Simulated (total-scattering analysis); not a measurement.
# The surroundings of an atom in liquid C

Liquid C at 6000 K, in a periodic box of 64 atoms; ab initio molecular dynamics, DFT, PBE, plane waves, PAW, Langevin thermostat, no spin, fixed volume, run in the unnamed code. The density is 3.04 g/cm³, the mean pressure 55.5 GPa. All curves are averages over 1.3 ps. That is long enough for bond lengths and angles, too short for slow changes of the network. It starts from the last frame of a classical run.

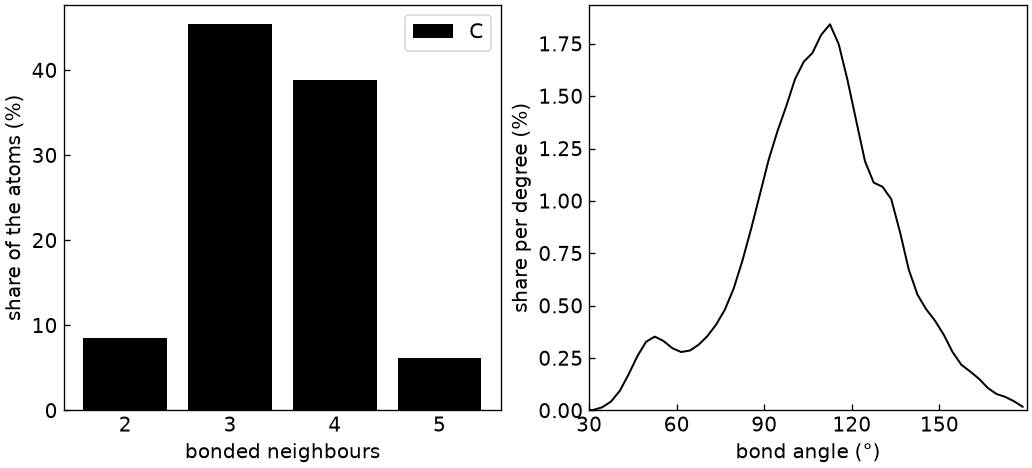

Two atoms count as bonded up to 1.92 Å for C–C, the first minimum of their pair function. 45 % of the C atoms have three neighbours (3.43 on average). The angle between two bonds at an atom is most often about 112°.

Values given without a source come from calculations.

Cost of the run (unnamed code, dynamics of 2472 steps, PBE, C, 64 atoms, k-mesh 1×1×1, cutoff 420 eV): 90 min of wall time on 4 threads of Arm Neoverse V1, shared host.
